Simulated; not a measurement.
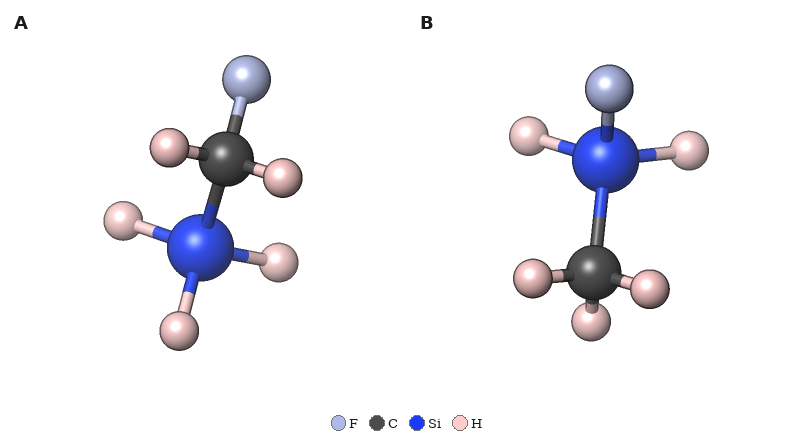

2 stationary structures of one formula. Geometries: PBE0-D4/def2-TZVP. Electronic energies: PBE-D4/def2-TZVPP, without zero-point energy. No frequency run is at hand to confirm each as a minimum. Each is one conformer, not always the lowest.

### Rank them by energy, lowest first.

B is lowest (Cs); A lies 2.449 eV above it (Cs).

Run times: two timed runs behind this (PBE-D4/def2-TZVPP; inputs of 8 atoms) needed 1.6 s of wall time each, on 2 threads of Arm Neoverse V1. The hosts were shared, so the times are rough. The program was a development build.
